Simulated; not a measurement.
# Neighbours in CsPbBr₃, shell by shell

CsPbBr₃, cubic, space group Pm3̄m (No. 221), a = 5.871 Å. The picture shows the structure after relaxing cell and atoms with PBEsol.

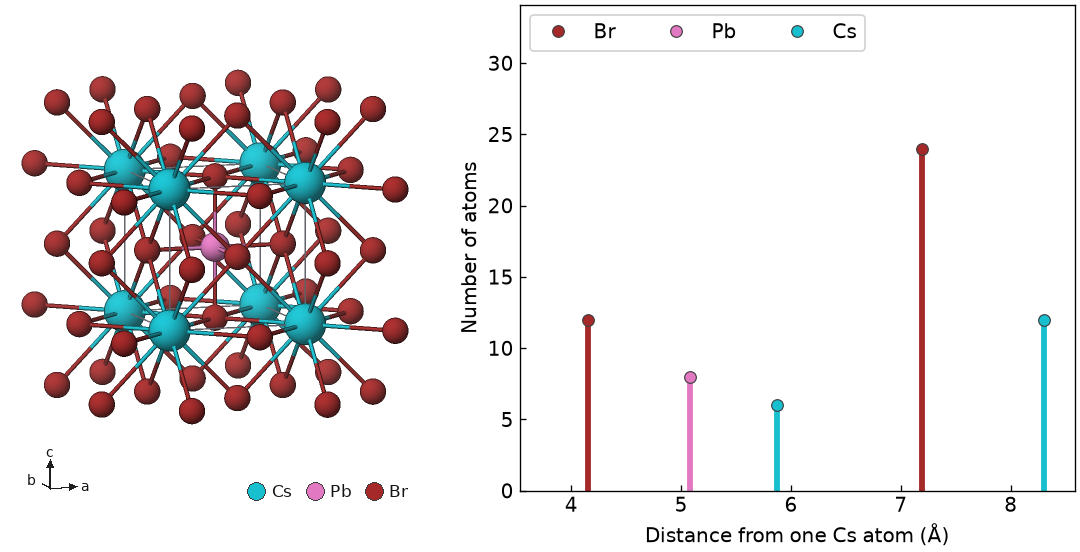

Counting outward from one Cs, the atoms come in shells: 12 Br at 4.15 Å, 8 Pb at 5.08 Å, 6 Cs at 5.87 Å and 24 Br at 7.19 Å. These are the distances at which a pair distribution function of the crystal peaks. The nearest other Cs atoms lie 5.87 Å away, 1.41 times as far as the first shell.

```
distance (Å)  element  atoms
       4.152       Br     12
       5.085       Pb      8
       5.871       Cs      6
       7.191       Br     24
       8.303       Cs     12
```

The run (cell relaxation, PBEsol, CsPbBr3, 5 atoms, k-mesh 6×6×6, cutoff 420 eV) took 3.1 s on 8 threads of Arm Neoverse V2, shared host.
